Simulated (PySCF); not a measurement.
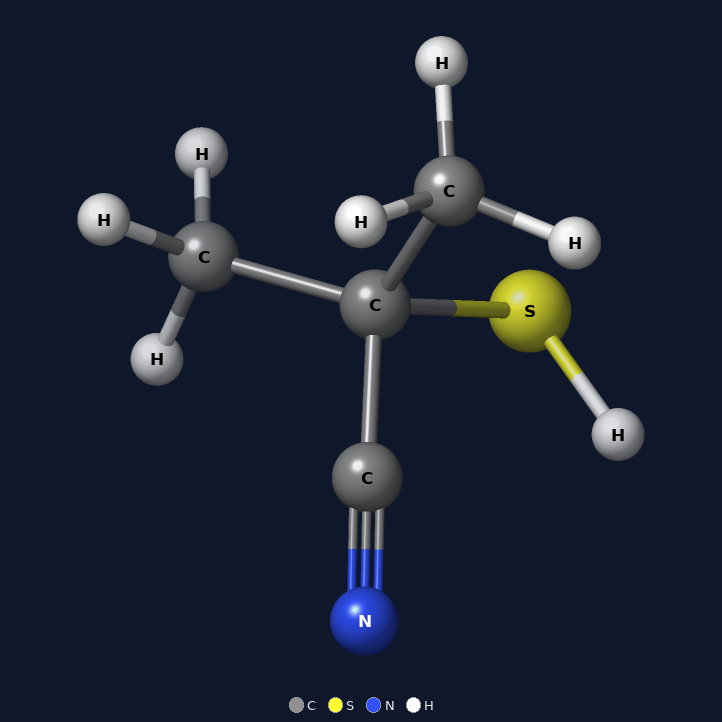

Geometry: a frame of a GFN2-xTB molecular-dynamics simulation, not a minimum. Properties computed with PBE0/pcSseg-1, gas phase (PySCF 2.14.0).

Estimate the dipole moment.

3.15 D.

What is the HOMO energy (Kohn–Sham orbital)?

−7.39 eV.

Estimate the LUMO energy (Kohn–Sham orbital).

−0.99 eV.

Run time: the PBE0/pcSseg-1 NMR shielding run behind this (13 atoms in its input) needed 6.1 s of wall time on one thread of AMD EPYC 9R45, with a peak memory of 0.72 GiB. The host was shared, so the time is rough.
